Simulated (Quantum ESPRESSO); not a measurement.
**Relaxation of cell and atoms of GaSb**

The run: relaxation of cell and atoms of GaSb (Imm2, 2 atoms in the cell). Method and program: Kohn-Sham DFT of a periodic cell, LDA, PseudoDojo 0.4.1 SR LDA standard (Quantum ESPRESSO 7.5).

The run did not end well.

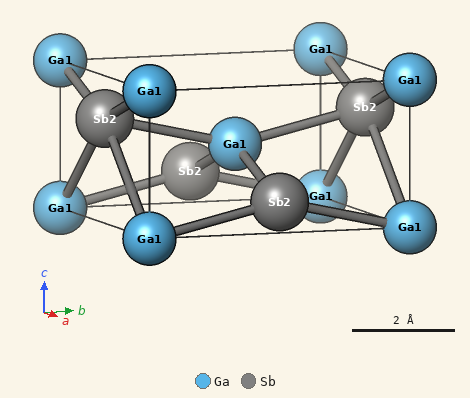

Fig. 1: The input geometry (ball-and-stick view of the cell 2 times as large as that of the calculation, set on its symmetry axes, seen slightly off an axis; atoms are numbered from 1 in the order of the input). An atom can appear more than once, as a periodic image.

## Input
```
&CONTROL
  calculation = 'vc-relax'
  prefix = 'pwscf'
  outdir = './tmp'
  pseudo_dir = './pseudo'
  tprnfor = .true.
  tstress = .true.
  disk_io = 'low'
  nstep = 40
  forc_conv_thr = 0.0004
  etot_conv_thr = 1d-05
/
&SYSTEM
  ibrav = 0
  nat = 2
  ntyp = 2
  ecutwfc = 84
  nbnd = 21
  occupations = 'smearing'
  smearing = 'gaussian'
  degauss = 0.00734986
/
&ELECTRONS
  conv_thr = 4d-10
  electron_maxstep = 120
  mixing_beta = 0.5
/
&IONS
  ion_dynamics = 'bfgs'
/
&CELL
  cell_dynamics = 'bfgs'
  press = 90
  press_conv_thr = 0.3
/
ATOMIC_SPECIES
Ga    69.7230 Ga.upf
Sb   121.7600 Sb.upf
CELL_PARAMETERS angstrom
  -2.7250000000    2.6250000000    1.4650000000
   2.7250000000   -2.6250000000    1.4650000000
   2.7250000000    2.6250000000   -1.4650000000
ATOMIC_POSITIONS crystal
Ga     0.0000000000    0.0000000000    0.0000000000
Sb     0.7900000000    0.2900000000    0.5000000000
K_POINTS automatic
23 23 23 0 0 0
```

Machine: 1 thread of Arm Neoverse V1, 24 GiB of memory available, shared host.

Launched with:
```bash
OMP_NUM_THREADS=1 pw.x -in pw.in > pw.out
```

## Log
```
This program is part of the open-source Quantum ESPRESSO suite
     for quantum simulation of materials; please cite
         "P. Giannozzi et al., J. Phys.:Condens. Matter 21 395502 (2009);
         "P. Giannozzi et al., J. Phys.:Condens. Matter 29 465901 (2017);
         "P. Giannozzi et al., J. Chem. Phys. 152 154105 (2020);
          URL
     in publications or presentations arising from this work. More details at

     Message from routine setup:
     using ibrav=0 with symmetry is DISCOURAGED, use correct ibrav instead

     G-vector sticks info
     --------------------
     sticks:   dense  smooth     PW     G-vecs:    dense   smooth      PW
     Sum        1057    1057    331                29383    29383    5153

     Using Slab Decomposition

     bravais-lattice index     =            0
     lattice parameter (alat)  =       7.6674  a.u.
     unit-cell volume          =     282.8720 (a.u.)^3
     number of atoms/cell      =            2
     number of atomic types    =            2
     number of electrons       =        28.00
     number of Kohn-Sham states=           21
     kinetic-energy cutoff     =      84.0000  Ry
     charge density cutoff     =     336.0000  Ry
     scf convergence threshold =      4.0E-10
     mixing beta               =       0.5000
     number of iterations used =            8  plain     mixing
     energy convergence thresh.=      1.0E-05
     force convergence thresh. =      4.0E-04
     press convergence thresh. =      3.0E-01
     Exchange-correlation= SLA  PW   NOGX NOGC
                           (   1   4   0   0   0   0   0)
     nstep                     =           40

     celldm(1)=   7.667370  celldm(2)=   0.000000  celldm(3)=   0.000000
     celldm(4)=   0.000000  celldm(5)=   0.000000  celldm(6)=   0.000000

     crystal axes: (cart. coord. in units of alat)
               a(1) = (  -0.671613   0.646966   0.361069 )
               a(2) = (   0.671613  -0.646966   0.361069 )
               a(3) = (   0.671613   0.646966  -0.361069 )

     reciprocal axes: (cart. coord. in units 2 pi/alat)
               b(1) = (  0.000000  0.772838  1.384777 )
               b(2) = (  0.744477 -0.000000  1.384777 )
               b(3) = (  0.744477  0.772838  0.000000 )

     PseudoPot. # 1 for Ga read from file:
     Ga.upf
     Pseudo is Norm-conserving + core correction, Zval = 13.0
     Generated using ONCVPSP code by D. R. Hamann
     Using radial grid of 1858 points,  6 beta functions with:
                l(1) =   0
                l(2) =   0
                l(3) =   1
                l(4) =   1
                l(5) =   2
                l(6) =   2

     PseudoPot. # 2 for Sb read from file:
     Sb.upf
     Pseudo is Norm-conserving + core correction, Zval = 15.0
     Generated using ONCVPSP code by D. R. Hamann
     Using radial grid of 1416 points,  6 beta functions with:
                l(1) =   0
                l(2) =   0
                l(3) =   1
                l(4) =   1
                l(5) =   2
                l(6) =   2

     atomic species   valence    mass     pseudopotential
     Ga               13.00    69.72300     Ga( 1.00)
     Sb               15.00   121.76000     Sb( 1.00)

      4 Sym. Ops. (no inversion) found

   Cartesian axes

     site n.     atom                  positions (alat units)
         1        Ga     tau(   1) = (   0.0000000   0.0000000   0.0000000  )
         2        Sb     tau(   2) = (  -0.0000000   0.6469664   0.2094200  )

     number of k points=  1728  Gaussian smearing, width (Ry)=  0.0073

     Number of k-points >= 100: set verbosity='high' to print them.

     Dense  grid:    29383 G-vectors     FFT dimensions: (  45,  45,  45)

     Initial potential from superposition of free atoms

     starting charge      27.9975, renormalised to      28.0000
     Starting wfcs are   18 randomized atomic wfcs +    3 random wfcs

     Self-consistent Calculation

     iteration #  1     ecut=    84.00 Ry     beta= 0.50
     Davidson diagonalization with overlap
     ethr =  1.00E-02,  avg # of iterations =  4.0

     Threshold (ethr) on eigenvalues was too large:
     Diagonalizing with lowered threshold

     Davidson diagonalization with overlap
     ethr =  3.67E-05,  avg # of iterations =  6.1

     total energy              =    -334.19935449 Ry
     estimated scf accuracy    <       0.01074719 Ry

     iteration #  2     ecut=    84.00 Ry     beta= 0.50
     Davidson diagonalization with overlap
     ethr =  3.84E-05,  avg # of iterations =  2.0

     total energy              =    -334.20017470 Ry
     estimated scf accuracy    <       0.00133892 Ry

     iteration #  3     ecut=    84.00 Ry     beta= 0.50
     Davidson diagonalization with overlap
     ethr =  4.78E-06,  avg # of iterations =  2.4

     total energy              =    -334.20025377 Ry
     estimated scf accuracy    <       0.00013397 Ry

     iteration #  4     ecut=    84.00 Ry     beta= 0.50
     Davidson diagonalization with overlap
     ethr =  4.78E-07,  avg # of iterations =  2.4

     total energy              =    -334.20026110 Ry
     estimated scf accuracy    <       0.00000681 Ry

     iteration #  5     ecut=    84.00 Ry     beta= 0.50
     Davidson diagonalization with overlap
     ethr =  2.43E-08,  avg # of iterations =  4.0

     total energy              =    -334.20026306 Ry
     estimated scf accuracy    <       0.00000012 Ry

     iteration #  6     ecut=    84.00 Ry     beta= 0.50
     Davidson diagonalization with overlap
     ethr =  4.32E-10,  avg # of iterations =  2.5

     total energy              =    -334.20026309 Ry
     estimated scf accuracy    <          7.5E-09 Ry

     iteration #  7     ecut=    84.00 Ry     beta= 0.50
     Davidson diagonalization with overlap
     ethr =  2.67E-11,  avg # of iterations =  2.3

     total energy              =    -334.20026309 Ry
     estimated scf accuracy    <          4.7E-10 Ry

     iteration #  8     ecut=    84.00 Ry     beta= 0.50
     Davidson diagonalization with overlap
     ethr =  1.67E-12,  avg # of iterations =  2.9

     End of self-consistent calculation

     Number of k-points >= 100: set verbosity='high' to print the bands.

     the Fermi energy is    12.6466 ev

!    total energy              =    -334.20026309 Ry
     estimated scf accuracy    <          4.4E-11 Ry
     smearing contrib. (-TS)   =      -0.00024319 Ry
     internal energy E=F+TS    =    -334.20001990 Ry

     The total energy is F=E-TS. E is the sum of the following terms:
     one-electron contribution =    -110.18709211 Ry
     hartree contribution      =      77.66987904 Ry
     xc contribution           =     -86.05136939 Ry
     ewald contribution        =    -215.63143744 Ry

     convergence has been achieved in   8 iterations

     Forces acting on atoms (cartesian axes, Ry/au):

     atom    1 type  1   force =    -0.00000000   -0.00000000   -0.00147271
     atom    2 type  2   force =     0.00000000    0.00000000    0.00147271

     Total force =     0.002083     Total SCF correction =     0.000005

     Computing stress (Cartesian axis) and pressure

          total   stress  (Ry/bohr**3)                   (kbar)     P=       45.83
   0.00013024  -0.00000000  -0.00000000           19.16       -0.00       -0.00
   0.00000000   0.00033407   0.00000000            0.00       49.14        0.00
  -0.00000000   0.00000000   0.00047026           -0.00        0.00       69.18

     BFGS Geometry Optimization
     Energy error            =      2.4E-03 Ry
     Gradient error          =      1.5E-03 Ry/Bohr
     Cell gradient error     =      7.1E+01 kbar

     number of scf cycles    =   1
     number of bfgs steps    =   0

     enthalpy           new  =    -334.0271998341 Ry

     new trust radius        =       0.0404970521 bohr
     new conv_thr            =       0.0000000004 Ry

     new unit-cell volume =    276.54391 a.u.^3 (    40.97958 Ang^3 )
     density =      7.75911 g/cm^3

CELL_PARAMETERS (angstrom)
  -2.692193122   2.606773335   1.459815711
   2.692193122  -2.606773335   1.459815711
   2.692193122   2.606773335  -1.459815711

ATOMIC_POSITIONS (crystal)
Ga              -0.0002659818       -0.0002659818       -0.0000000000
Sb               0.7902659818        0.2902659818        0.5000000000

     NEW-OLD atomic charge density approx. for the potential
     New effective cutoffs (rho, wfc):  343.57   86.06

     Self-consistent Calculation

     iteration #  1     ecut=    84.00 Ry     beta= 0.50
     Davidson diagonalization with overlap
     ethr =  1.00E-06,  avg # of iterations =  6.9

     Threshold (ethr) on eigenvalues was too large:
     Diagonalizing with lowered threshold

     Davidson diagonalization with overlap
     ethr =  2.64E-08,  avg # of iterations =  4.0

     total energy              =    -334.19824326 Ry
     estimated scf accuracy    <       0.00000821 Ry

     iteration #  2     ecut=    84.00 Ry     beta= 0.50
     Davidson diagonalization with overlap
     ethr =  2.93E-08,  avg # of iterations =  1.3

     total energy              =    -334.19824383 Ry
     estimated scf accuracy    <       0.00000097 Ry

     iteration #  3     ecut=    84.00 Ry     beta= 0.50
     Davidson diagonalization with overlap
     ethr =  3.45E-09,  avg # of iterations =  2.0

     total energy              =    -334.19824393 Ry
     estimated scf accuracy    <       0.00000011 Ry

     iteration #  4     ecut=    84.00 Ry     beta= 0.50
     Davidson diagonalization with overlap
     ethr =  4.00E-10,  avg # of iterations =  2.0

     total energy              =    -334.19824393 Ry
     estimated scf accuracy    <          1.0E-08 Ry

     iteration #  5     ecut=    84.00 Ry     beta= 0.50
     Davidson diagonalization with overlap
     ethr =  3.57E-11,  avg # of iterations =  2.1

     End of self-consistent calculation

     Number of k-points >= 100: set verbosity='high' to print the bands.

     the Fermi energy is    13.0555 ev

!    total energy              =    -334.19824393 Ry
     estimated scf accuracy    <          3.1E-10 Ry
     smearing contrib. (-TS)   =      -0.00024600 Ry
     internal energy E=F+TS    =    -334.19799793 Ry

     The total energy is F=E-TS. E is the sum of the following terms:
     one-electron contribution =    -107.60532759 Ry
     hartree contribution      =      76.76005623 Ry
     xc contribution           =     -86.08034201 Ry
     ewald contribution        =    -217.27238457 Ry

     convergence has been achieved in   5 iterations

     Forces acting on atoms (cartesian axes, Ry/au):

     atom    1 type  1   force =     0.00000000    0.00000000   -0.00108913
     atom    2 type  2   force =    -0.00000000   -0.00000000    0.00108913

     Total force =     0.001540     Total SCF correction =     0.000060

     Computing stress (Cartesian axis) and pressure

          total   stress  (Ry/bohr**3)                   (kbar)     P=       65.95
   0.00030511  -0.00000000   0.00000000           44.88       -0.00        0.00
  -0.00000000   0.00046086  -0.00000000           -0.00       67.79       -0.00
  -0.00000000   0.00000000   0.00057893           -0.00        0.00       85.16

     Energy error            =      1.9E-03 Ry
     Gradient error          =      1.1E-03 Ry/Bohr
     Cell gradient error     =      4.5E+01 kbar

     number of scf cycles    =   2
     number of bfgs steps    =   1

     enthalpy           old  =    -334.0271998341 Ry
     enthalpy           new  =    -334.0290522754 Ry

     CASE: enthalpy          _new < enthalpy          _old

     new trust radius        =       0.0445823984 bohr
     new conv_thr            =            1.1E-11 Ry

     new unit-cell volume =    270.63673 a.u.^3 (    40.10423 Ang^3 )
     density =      7.92847 g/cm^3

CELL_PARAMETERS (angstrom)
  -2.656105556   2.589642629   1.457622227
   2.656105556  -2.589642629   1.457622227
   2.656105556   2.589642629  -1.457622227

ATOMIC_POSITIONS (crystal)
Ga              -0.0006063157       -0.0006063157       -0.0000000000
Sb               0.7906063157        0.2906063157        0.5000000000

     NEW-OLD atomic charge density approx. for the potential
     New effective cutoffs (rho, wfc):  352.58   88.41

     Self-consistent Calculation

     iteration #  1     ecut=    84.00 Ry     beta= 0.50
     Davidson diagonalization with overlap
```

## What the run reported

| quantity | value |
| --- | --- |
| outcome | stopped at the time limit |
| space group (tolerance 0.01 Å) | Imm2 (44) |
| wall time | 67 min |
| peak memory | 2.1 GiB |

## Diagnosis

The run was cut off by its time limit, so the output is incomplete.
